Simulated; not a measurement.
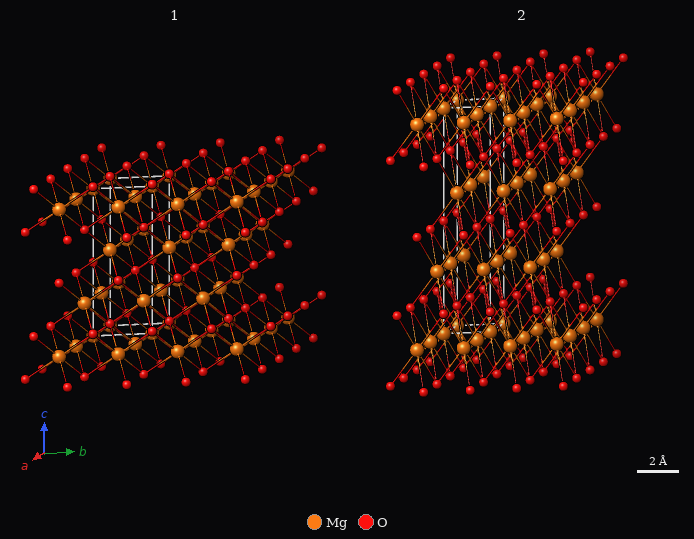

Two geometries of crystalline MgO (built on the CuPt (L1_1)_166 type) (coarse preliminary run), drawn at one scale. One is the start of a relaxation, the other its converged end. Style: ball-and-stick. Shown: the conventional cell (3 times the calculation's cell), repeated 3 × 3 × 1 with one cell outlined, slightly off an axis. Lengths and directions refer to the drawn axes.

Level of theory: DFT PBE, scalar-relativistic, plane waves, PAW. (plane-wave cutoff 420 eV; k-point mesh 12 × 12 × 12; occupations gaussian; smearing width 0.1 eV; no spin polarisation; cell and atoms relaxed; force threshold 0.04 eV/Å; at most 70 steps)

Question: Which geometry has the lower energy?

Answer: Structure 1 is the relaxed one. Case: CuPt (L1_1) type (R-3m, No. 166). No atom moves by more than 0.005 Å relative to the cell. The volume changes by +5.8 %, with a = b 2.362 → 3.007 Å (+27.3 %), c 11.287 → 7.368 Å (−34.7 %). Near-neighbour distances that change, for instance: Mg–Mg 2.362 → 3.007 Å, Mg–O 2.324 → 2.127 Å. Bond angles that change, for instance: O–Mg–O 118.9° → 90.0°, Mg–O–Mg 118.9° → 90.0°, Mg–O–Mg 61.1° → 90.0°. The space group (tolerance 0.01 Å) goes from R-3m (No. 166) to Fm-3m (No. 225). The energy falls by 3203 meV per atom in 14 accepted moves (17 points after the start). All forces vanish by symmetry, so only the cell relaxes. Pressure: 44.78 GPa at the start and 0.06 GPa at the end. At 3 points the geometry stayed and the basis and grid were re-selected for the new cell (energy shift of 128 meV per atom at most each time). Cost: 79 s on 1 thread of Intel(R) Xeon(R) Platinum 8259CL CPU @ 2.50GHz (Skylake/Cascade Lake), with other jobs on the host, peak memory 0.39 GiB.
